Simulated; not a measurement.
# Molecular dynamics of Ge2H7F (part 1 of 4)

The run: molecular dynamics of Ge2H7F. Method and program: RKS PBE0/def2-mTZVP.

It belongs to a series of runs on one base structure; here: dynamics from the highest image of the converged band.

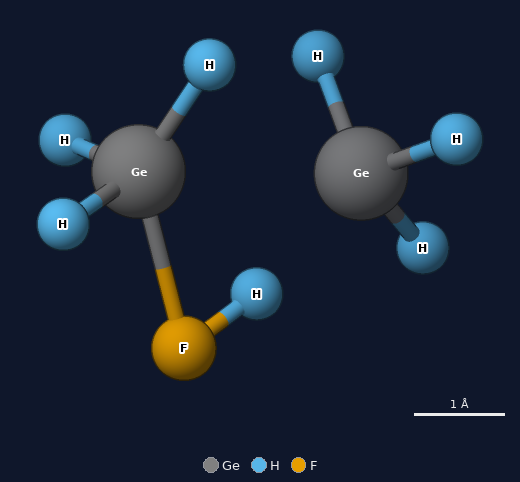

*The starting structure (ball-and-stick view, seen at a tilt). Sticks mark near contacts.*

Bond lengths as drawn: F–Ge 2.07 Å, F–H 1.13 Å and Ge–H 1.53 to 1.55 Å.

Input:
```yaml
crystal:
  periodic: [false, false, false]
  atoms:
    - { symbol: Ge, position_ang: [-0.187939, 0.057576, -0.080436] }
    - { symbol: Ge, position_ang: [-0.181983, -0.111627, 2.796714] }
    - { symbol: H, position_ang: [-1.130177, -0.558658, 3.93364] }
    - { symbol: H, position_ang: [0.881508, -1.219538, 2.638414] }
    - { symbol: H, position_ang: [0.551182, 1.163409, 3.262837] }
    - { symbol: H, position_ang: [1.192693, 0.598994, 0.339545] }
    - { symbol: H, position_ang: [-0.629787, 0.823411, -1.334983] }
    - { symbol: H, position_ang: [-0.219627, -1.460618, -0.253979] }
    - { symbol: F, position_ang: [-2.107429, 0.460734, 0.578662] }
    - { symbol: H, position_ang: [-1.512841, 0.246319, 1.509386] }
basis:
  gaussian: { orbitals: def2-mTZVP }
hamiltonian:
  xc: pbe0
md:
  timestep: 0.5
  n_steps: 200
  ensemble: nve
  temperature: 100.0
  initial_velocities: maxwell_boltzmann
  seed: 5463
```

Machine: 4 threads of Arm Neoverse V2, 24 GiB of memory available, shared host.

Run as:
```bash
dft run input.yaml --threads 4 --pin off --max-ram 5120MiB --backend cpu --events-out ev --progress --plain --runs-dir out
```

Log:
```
Engine: dft, aarch64-unknown-linux-gnu
Functional definition: PBE0
  parameter a = 0.25
  parameter kappa = 0.804
  parameter beta = 0.06672455060314922
  exchange = (1 - a)*pbe_x(kappa = kappa, mu = beta*pi^2/3) + a*exact_x
  correlation = pbe_c(beta = beta)
1136 factors; integrals over basis functions are off by at most 6.1e-4 eV
mean field evaluation 1: about -115847.4905 eV, gradient 3.7e1 eV
mean field evaluation 2: about -115843.9385 eV, gradient 6.3e1 eV
mean field evaluation 4: about -115849.1109 eV, gradient 2.1e0 eV
mean field evaluation 8: about -115849.1197 eV, gradient 8.2e-2 eV
mean field evaluation 16: about -115849.1197 eV, gradient 7.4e-5 eV
mean field -115849.11969426 eV, -4257.3766234104 hartree, gradient 7.4e-5 eV, S^2 0.000000; 0 other end points of the search recorded, 0 dependent functions left out
the calculation of the forces begins
reference -115849.11972606 eV, -4257.3766245790 hartree; 40, 40 occupied and 72, 72 virtual orbitals, 1136 factors
md step     0: t =     0.00 fs  T =   100.0 K  F+E_penalty+E_count = -115849.11969426 eV  E_kin = 0.103408 eV  conserved = -115849.01628626 eV  (25 SCF iters)
these checks for a lower state are left out or cut short: starts, cluster_reference, orbital_swaps, neighbouring_geometries, increment
1136 factors; integrals over basis functions are off by at most 6.0e-4 eV
mean field -115849.11866225 eV, -4257.3765854847 hartree, gradient 2.1e-5 eV, S^2 0.000000; 0 other end points of the search recorded, 0 dependent functions left out
the calculation of the forces begins
reference -115849.11869405 eV, -4257.3765866535 hartree; 40, 40 occupied and 72, 72 virtual orbitals, 1136 factors
md step     1: t =     0.50 fs  T =    99.0 K  F+E_penalty+E_count = -115849.11866225 eV  E_kin = 0.102387 eV  conserved = -115849.01627548 eV  (24 SCF iters)
[... from here on the SCF iterations and repeated set-up lines of each step are left out, up to the last step ...]
md step     2: t =     1.00 fs  T =    95.8 K  F+E_penalty+E_count = -115849.11528333 eV  E_kin = 0.099037 eV  conserved = -115849.01624669 eV  (24 SCF iters)
md step     3: t =     1.50 fs  T =    90.7 K  F+E_penalty+E_count = -115849.11001038 eV  E_kin = 0.093805 eV  conserved = -115849.01620502 eV  (24 SCF iters)
md step     4: t =     2.00 fs  T =    84.5 K  F+E_penalty+E_count = -115849.10350309 eV  E_kin = 0.087346 eV  conserved = -115849.01615680 eV  (24 SCF iters)
md step     5: t =     2.50 fs  T =    77.8 K  F+E_penalty+E_count = -115849.09652672 eV  E_kin = 0.080418 eV  conserved = -115849.01610884 eV  (24 SCF iters)
md step     6: t =     3.00 fs  T =    71.3 K  F+E_penalty+E_count = -115849.08984542 eV  E_kin = 0.073778 eV  conserved = -115849.01606716 eV  (24 SCF iters)
md step     7: t =     3.50 fs  T =    65.8 K  F+E_penalty+E_count = -115849.08412513 eV  E_kin = 0.068089 eV  conserved = -115849.01603653 eV  (24 SCF iters)
md step     8: t =     4.00 fs  T =    61.7 K  F+E_penalty+E_count = -115849.07985585 eV  E_kin = 0.063836 eV  conserved = -115849.01602013 eV  (24 SCF iters)
md step     9: t =     4.50 fs  T =    59.3 K  F+E_penalty+E_count = -115849.07730006 eV  E_kin = 0.061281 eV  conserved = -115849.01601937 eV  (24 SCF iters)
md step    10: t =     5.00 fs  T =    58.4 K  F+E_penalty+E_count = -115849.07647112 eV  E_kin = 0.060438 eV  conserved = -115849.01603347 eV  (24 SCF iters)
md step    11: t =     5.50 fs  T =    59.1 K  F+E_penalty+E_count = -115849.07714426 eV  E_kin = 0.061084 eV  conserved = -115849.01605998 eV  (24 SCF iters)
md step    12: t =     6.00 fs  T =    60.7 K  F+E_penalty+E_count = -115849.07889782 eV  E_kin = 0.062803 eV  conserved = -115849.01609459 eV  (24 SCF iters)
md step    13: t =     6.50 fs  T =    62.9 K  F+E_penalty+E_count = -115849.08118329 eV  E_kin = 0.065052 eV  conserved = -115849.01613156 eV  (25 SCF iters)
md step    14: t =     7.00 fs  T =    65.0 K  F+E_penalty+E_count = -115849.08341780 eV  E_kin = 0.067253 eV  conserved = -115849.01616431 eV  (26 SCF iters)
md step    15: t =     7.50 fs  T =    66.6 K  F+E_penalty+E_count = -115849.08509003 eV  E_kin = 0.068904 eV  conserved = -115849.01618603 eV  (25 SCF iters)
md step    16: t =     8.00 fs  T =    67.4 K  F+E_penalty+E_count = -115849.08586746 eV  E_kin = 0.069677 eV  conserved = -115849.01619086 eV  (26 SCF iters)
md step    17: t =     8.50 fs  T =    67.2 K  F+E_penalty+E_count = -115849.08568866 eV  E_kin = 0.069514 eV  conserved = -115849.01617487 eV  (26 SCF iters)
md step    18: t =     9.00 fs  T =    66.4 K  F+E_penalty+E_count = -115849.08482352 eV  E_kin = 0.068686 eV  conserved = -115849.01613725 eV  (25 SCF iters)
md step    19: t =     9.50 fs  T =    65.6 K  F+E_penalty+E_count = -115849.08388541 eV  E_kin = 0.067805 eV  conserved = -115849.01608086 eV  (25 SCF iters)
md step    20: t =    10.00 fs  T =    65.5 K  F+E_penalty+E_count = -115849.08378465 eV  E_kin = 0.067772 eV  conserved = -115849.01601226 eV  (27 SCF iters)
md step    21: t =    10.50 fs  T =    67.4 K  F+E_penalty+E_count = -115849.08562352 eV  E_kin = 0.069682 eV  conserved = -115849.01594141 eV  (29 SCF iters)
md step    22: t =    11.00 fs  T =    72.2 K  F+E_penalty+E_count = -115849.09054244 eV  E_kin = 0.074662 eV  conserved = -115849.01588002 eV  (30 SCF iters)
md step    23: t =    11.50 fs  T =    80.9 K  F+E_penalty+E_count = -115849.09954069 eV  E_kin = 0.083701 eV  conserved = -115849.01583982 eV  (30 SCF iters)
md step    24: t =    12.00 fs  T =    94.3 K  F+E_penalty+E_count = -115849.11329901 eV  E_kin = 0.097468 eV  conserved = -115849.01583098 eV  (29 SCF iters)
md step    25: t =    12.50 fs  T =   112.3 K  F+E_penalty+E_count = -115849.13202965 eV  E_kin = 0.116168 eV  conserved = -115849.01586122 eV  (29 SCF iters)
md step    26: t =    13.00 fs  T =   134.8 K  F+E_penalty+E_count = -115849.15536919 eV  E_kin = 0.139434 eV  conserved = -115849.01593509 eV  (29 SCF iters)
md step    27: t =    13.50 fs  T =   160.8 K  F+E_penalty+E_count = -115849.18231961 eV  E_kin = 0.166265 eV  conserved = -115849.01605505 eV  (30 SCF iters)
md step    28: t =    14.00 fs  T =   188.6 K  F+E_penalty+E_count = -115849.21123225 eV  E_kin = 0.195012 eV  conserved = -115849.01622061 eV  (30 SCF iters)
md step    29: t =    14.50 fs  T =   216.1 K  F+E_penalty+E_count = -115849.23984057 eV  E_kin = 0.223414 eV  conserved = -115849.01642616 eV  (30 SCF iters)
md step    30: t =    15.00 fs  T =   240.5 K  F+E_penalty+E_count = -115849.26537042 eV  E_kin = 0.248713 eV  conserved = -115849.01665744 eV  (30 SCF iters)
md step    31: t =    15.50 fs  T =   259.1 K  F+E_penalty+E_count = -115849.28478647 eV  E_kin = 0.267902 eV  conserved = -115849.01688478 eV  (30 SCF iters)
md step    32: t =    16.00 fs  T =   269.0 K  F+E_penalty+E_count = -115849.29525901 eV  E_kin = 0.278199 eV  conserved = -115849.01705951 eV  (30 SCF iters)
md step    33: t =    16.50 fs  T =   268.6 K  F+E_penalty+E_count = -115849.29490211 eV  E_kin = 0.277785 eV  conserved = -115849.01711686 eV  (30 SCF iters)
md step    34: t =    17.00 fs  T =   257.9 K  F+E_penalty+E_count = -115849.28371989 eV  E_kin = 0.266726 eV  conserved = -115849.01699373 eV  (29 SCF iters)
md step    35: t =    17.50 fs  T =   239.7 K  F+E_penalty+E_count = -115849.26448398 eV  E_kin = 0.247822 eV  conserved = -115849.01666226 eV  (29 SCF iters)
md step    36: t =    18.00 fs  T =   219.4 K  F+E_penalty+E_count = -115849.24304154 eV  E_kin = 0.226873 eV  conserved = -115849.01616864 eV  (29 SCF iters)
md step    37: t =    18.50 fs  T =   204.9 K  F+E_penalty+E_count = -115849.22750586 eV  E_kin = 0.211857 eV  conserved = -115849.01564855 eV  (25 SCF iters)
md step    38: t =    19.00 fs  T =   203.9 K  F+E_penalty+E_count = -115849.22614573 eV  E_kin = 0.210855 eV  conserved = -115849.01529041 eV  (25 SCF iters)
md step    39: t =    19.50 fs  T =   221.8 K  F+E_penalty+E_count = -115849.24455561 eV  E_kin = 0.229308 eV  conserved = -115849.01524725 eV  (28 SCF iters)
md step    40: t =    20.00 fs  T =   259.0 K  F+E_penalty+E_count = -115849.28339790 eV  E_kin = 0.267848 eV  conserved = -115849.01554949 eV  (24 SCF iters)
md step    41: t =    20.50 fs  T =   311.3 K  F+E_penalty+E_count = -115849.33796757 eV  E_kin = 0.321882 eV  conserved = -115849.01608562 eV  (24 SCF iters)
md step    42: t =    21.00 fs  T =   370.6 K  F+E_penalty+E_count = -115849.39985804 eV  E_kin = 0.383191 eV  conserved = -115849.01666669 eV  (28 SCF iters)
md step    43: t =    21.50 fs  T =   428.1 K  F+E_penalty+E_count = -115849.45980880 eV  E_kin = 0.442688 eV  conserved = -115849.01712076 eV  (29 SCF iters)
md step    44: t =    22.00 fs  T =   476.7 K  F+E_penalty+E_count = -115849.51034172 eV  E_kin = 0.492984 eV  conserved = -115849.01735802 eV  (29 SCF iters)
md step    45: t =    22.50 fs  T =   512.4 K  F+E_penalty+E_count = -115849.54722822 eV  E_kin = 0.529854 eV  conserved = -115849.01737459 eV  (29 SCF iters)
md step    46: t =    23.00 fs  T =   534.2 K  F+E_penalty+E_count = -115849.56966485 eV  E_kin = 0.552444 eV  conserved = -115849.01722069 eV  (28 SCF iters)
md step    47: t =    23.50 fs  T =   544.1 K  F+E_penalty+E_count = -115849.57959210 eV  E_kin = 0.562629 eV  conserved = -115849.01696325 eV  (29 SCF iters)
md step    48: t =    24.00 fs  T =   545.5 K  F+E_penalty+E_count = -115849.58070541 eV  E_kin = 0.564044 eV  conserved = -115849.01666155 eV  (29 SCF iters)
md step    49: t =    24.50 fs  T =   542.7 K  F+E_penalty+E_count = -115849.57753757 eV  E_kin = 0.561179 eV  conserved = -115849.01635825 eV  (30 SCF iters)
md step    50: t =    25.00 fs  T =   540.3 K  F+E_penalty+E_count = -115849.57476719 eV  E_kin = 0.558687 eV  conserved = -115849.01608068 eV  (29 SCF iters)
md step    51: t =    25.50 fs  T =   542.4 K  F+E_penalty+E_count = -115849.57675072 eV  E_kin = 0.560905 eV  conserved = -115849.01584609 eV  (24 SCF iters)
md step    52: t =    26.00 fs  T =   552.7 K  F+E_penalty+E_count = -115849.58720948 eV  E_kin = 0.571542 eV  conserved = -115849.01566760 eV  (25 SCF iters)
md step    53: t =    26.50 fs  T =   573.9 K  F+E_penalty+E_count = -115849.60899507 eV  E_kin = 0.593438 eV  conserved = -115849.01555680 eV  (25 SCF iters)
md step    54: t =    27.00 fs  T =   607.7 K  F+E_penalty+E_count = -115849.64388581 eV  E_kin = 0.628360 eV  conserved = -115849.01552598 eV  (24 SCF iters)
md step    55: t =    27.50 fs  T =   654.5 K  F+E_penalty+E_count = -115849.69238954 eV  E_kin = 0.676802 eV  conserved = -115849.01558781 eV  (29 SCF iters)
md step    56: t =    28.00 fs  T =   713.5 K  F+E_penalty+E_count = -115849.75355784 eV  E_kin = 0.737805 eV  conserved = -115849.01575267 eV  (27 SCF iters)
md step    57: t =    28.50 fs  T =   782.2 K  F+E_penalty+E_count = -115849.82484694 eV  E_kin = 0.808822 eV  conserved = -115849.01602526 eV  (28 SCF iters)
md step    58: t =    29.00 fs  T =   856.5 K  F+E_penalty+E_count = -115849.90208895 eV  E_kin = 0.885693 eV  conserved = -115849.01639566 eV  (28 SCF iters)
md step    59: t =    29.50 fs  T =   931.1 K  F+E_penalty+E_count = -115849.97968496 eV  E_kin = 0.962853 eV  conserved = -115849.01683206 eV  (28 SCF iters)
md step    60: t =    30.00 fs  T =   999.8 K  F+E_penalty+E_count = -115850.05114297 eV  E_kin = 1.033871 eV  conserved = -115849.01727150 eV  (26 SCF iters)
md step    61: t =    30.50 fs  T =  1056.5 K  F+E_penalty+E_count = -115850.11007427 eV  E_kin = 1.092455 eV  conserved = -115849.01761974 eV  (28 SCF iters)
md step    62: t =    31.00 fs  T =  1096.5 K  F+E_penalty+E_count = -115850.15164259 eV  E_kin = 1.133878 eV  conserved = -115849.01776452 eV  (28 SCF iters)
md step    63: t =    31.50 fs  T =  1118.5 K  F+E_penalty+E_count = -115850.17423567 eV  E_kin = 1.156624 eV  conserved = -115849.01761172 eV  (28 SCF iters)
md step    64: t =    32.00 fs  T =  1125.3 K  F+E_penalty+E_count = -115850.18080062 eV  E_kin = 1.163659 eV  conserved = -115849.01714146 eV  (28 SCF iters)
md step    65: t =    32.50 fs  T =  1124.2 K  F+E_penalty+E_count = -115850.17901611 eV  E_kin = 1.162556 eV  conserved = -115849.01645999 eV  (28 SCF iters)
md step    66: t =    33.00 fs  T =  1125.4 K  F+E_penalty+E_count = -115850.17958585 eV  E_kin = 1.163788 eV  conserved = -115849.01579829 eV  (28 SCF iters)
md step    67: t =    33.50 fs  T =  1138.5 K  F+E_penalty+E_count = -115850.19273257 eV  E_kin = 1.177307 eV  conserved = -115849.01542571 eV  (28 SCF iters)
md step    68: t =    34.00 fs  T =  1168.9 K  F+E_penalty+E_count = -115850.22420903 eV  E_kin = 1.208704 eV  conserved = -115849.01550503 eV  (28 SCF iters)
md step    69: t =    34.50 fs  T =  1215.5 K  F+E_penalty+E_count = -115850.27290334 eV  E_kin = 1.256908 eV  conserved = -115849.01599553 eV  (27 SCF iters)
md step    70: t =    35.00 fs  T =  1271.4 K  F+E_penalty+E_count = -115850.33141776 eV  E_kin = 1.314734 eV  conserved = -115849.01668378 eV  (28 SCF iters)
md step    71: t =    35.50 fs  T =  1326.7 K  F+E_penalty+E_count = -115850.38918503 eV  E_kin = 1.371870 eV  conserved = -115849.01731535 eV  (28 SCF iters)
md step    72: t =    36.00 fs  T =  1371.8 K  F+E_penalty+E_count = -115850.43626312 eV  E_kin = 1.418545 eV  conserved = -115849.01771829 eV  (28 SCF iters)
md step    73: t =    36.50 fs  T =  1400.4 K  F+E_penalty+E_count = -115850.46600667 eV  E_kin = 1.448162 eV  conserved = -115849.01784458 eV  (27 SCF iters)
md step    74: t =    37.00 fs  T =  1410.1 K  F+E_penalty+E_count = -115850.47593144 eV  E_kin = 1.458190 eV  conserved = -115849.01774095 eV  (28 SCF iters)
md step    75: t =    37.50 fs  T =  1401.9 K  F+E_penalty+E_count = -115850.46714556 eV  E_kin = 1.449654 eV  conserved = -115849.01749154 eV  (27 SCF iters)
md step    76: t =    38.00 fs  T =  1379.0 K  F+E_penalty+E_count = -115850.44314357 eV  E_kin = 1.425967 eV  conserved = -115849.01717656 eV  (28 SCF iters)
md step    77: t =    38.50 fs  T =  1345.9 K  F+E_penalty+E_count = -115850.40860430 eV  E_kin = 1.391743 eV  conserved = -115849.01686120 eV  (28 SCF iters)
md step    78: t =    39.00 fs  T =  1307.3 K  F+E_penalty+E_count = -115850.36845104 eV  E_kin = 1.351887 eV  conserved = -115849.01656377 eV  (27 SCF iters)
md step    79: t =    39.50 fs  T =  1267.8 K  F+E_penalty+E_count = -115850.32733536 eV  E_kin = 1.311028 eV  conserved = -115849.01630782 eV  (26 SCF iters)
md step    80: t =    40.00 fs  T =  1231.3 K  F+E_penalty+E_count = -115850.28931389 eV  E_kin = 1.273215 eV  conserved = -115849.01609878 eV  (27 SCF iters)
md step    81: t =    40.50 fs  T =  1200.9 K  F+E_penalty+E_count = -115850.25772703 eV  E_kin = 1.241788 eV  conserved = -115849.01593944 eV  (27 SCF iters)
md step    82: t =    41.00 fs  T =  1179.1 K  F+E_penalty+E_count = -115850.23513541 eV  E_kin = 1.219304 eV  conserved = -115849.01583126 eV  (23 SCF iters)
md step    83: t =    41.50 fs  T =  1167.7 K  F+E_penalty+E_count = -115850.22327203 eV  E_kin = 1.207494 eV  conserved = -115849.01577781 eV  (23 SCF iters)
md step    84: t =    42.00 fs  T =  1167.4 K  F+E_penalty+E_count = -115850.22297940 eV  E_kin = 1.207195 eV  conserved = -115849.01578410 eV  (22 SCF iters)
md step    85: t =    42.50 fs  T =  1178.1 K  F+E_penalty+E_count = -115850.23413632 eV  E_kin = 1.218281 eV  conserved = -115849.01585524 eV  (22 SCF iters)
md step    86: t =    43.00 fs  T =  1198.7 K  F+E_penalty+E_count = -115850.25559366 eV  E_kin = 1.239600 eV  conserved = -115849.01599376 eV  (24 SCF iters)
md step    87: t =    43.50 fs  T =  1227.1 K  F+E_penalty+E_count = -115850.28515273 eV  E_kin = 1.268954 eV  conserved = -115849.01619841 eV  (25 SCF iters)
md step    88: t =    44.00 fs  T =  1260.2 K  F+E_penalty+E_count = -115850.31961990 eV  E_kin = 1.303160 eV  conserved = -115849.01645960 eV  (24 SCF iters)
md step    89: t =    44.50 fs  T =  1294.1 K  F+E_penalty+E_count = -115850.35499032 eV  E_kin = 1.338234 eV  conserved = -115849.01675645 eV  (25 SCF iters)
md step    90: t =    45.00 fs  T =  1324.6 K  F+E_penalty+E_count = -115850.38681565 eV  E_kin = 1.369764 eV  conserved = -115849.01705172 eV  (25 SCF iters)
md step    91: t =    45.50 fs  T =  1347.6 K  F+E_penalty+E_count = -115850.41081750 eV  E_kin = 1.393528 eV  conserved = -115849.01728950 eV  (24 SCF iters)
md step    92: t =    46.00 fs  T =  1360.0 K  F+E_penalty+E_count = -115850.42376949 eV  E_kin = 1.406370 eV  conserved = -115849.01739913 eV  (24 SCF iters)
md step    93: t =    46.50 fs  T =  1360.9 K  F+E_penalty+E_count = -115850.42456741 eV  E_kin = 1.407256 eV  conserved = -115849.01731162 eV  (24 SCF iters)
md step    94: t =    47.00 fs  T =  1352.1 K  F+E_penalty+E_count = -115850.41522021 eV  E_kin = 1.398228 eV  conserved = -115849.01699178 eV  (24 SCF iters)
md step    95: t =    47.50 fs  T =  1339.2 K  F+E_penalty+E_count = -115850.40127658 eV  E_kin = 1.384799 eV  conserved = -115849.01647757 eV  (25 SCF iters)
md step    96: t =    48.00 fs  T =  1329.9 K  F+E_penalty+E_count = -115850.39112128 eV  E_kin = 1.375219 eV  conserved = -115849.01590181 eV  (25 SCF iters)
md step    97: t =    48.50 fs  T =  1333.0 K  F+E_penalty+E_count = -115850.39387148 eV  E_kin = 1.378407 eV  conserved = -115849.01546402 eV  (25 SCF iters)
md step    98: t =    49.00 fs  T =  1354.8 K  F+E_penalty+E_count = -115850.41634402 eV  E_kin = 1.401000 eV  conserved = -115849.01534381 eV  (23 SCF iters)
md step    99: t =    49.50 fs  T =  1397.2 K  F+E_penalty+E_count = -115850.46037233 eV  E_kin = 1.444769 eV  conserved = -115849.01560330 eV  (22 SCF iters)
md step   100: t =    50.00 fs  T =  1456.1 K  F+E_penalty+E_count = -115850.52188380 eV  E_kin = 1.505734 eV  conserved = -115849.01614964 eV  (24 SCF iters)
md step   101: t =    50.50 fs  T =  1523.6 K  F+E_penalty+E_count = -115850.59227056 eV  E_kin = 1.575481 eV  conserved = -115849.01678988 eV  (26 SCF iters)
md step   102: t =    51.00 fs  T =  1589.8 K  F+E_penalty+E_count = -115850.66127697 eV  E_kin = 1.643946 eV  conserved = -115849.01733121 eV  (25 SCF iters)
md step   103: t =    51.50 fs  T =  1646.2 K  F+E_penalty+E_count = -115850.71994024 eV  E_kin = 1.702281 eV  conserved = -115849.01765927 eV  (24 SCF iters)
md step   104: t =    52.00 fs  T =  1687.2 K  F+E_penalty+E_count = -115850.76242645 eV  E_kin = 1.744681 eV  conserved = -115849.01774537 eV  (28 SCF iters)
md step   105: t =    52.50 fs  T =  1710.6 K  F+E_penalty+E_count = -115850.78651845 eV  E_kin = 1.768871 eV  conserved = -115849.01764777 eV  (27 SCF iters)
```

The PBE0/def2-mTZVP dynamics run behind this (10 atoms in its input) took 5 min of wall time on 4 threads of Arm Neoverse V2. The machine was shared, and the program was a development build.
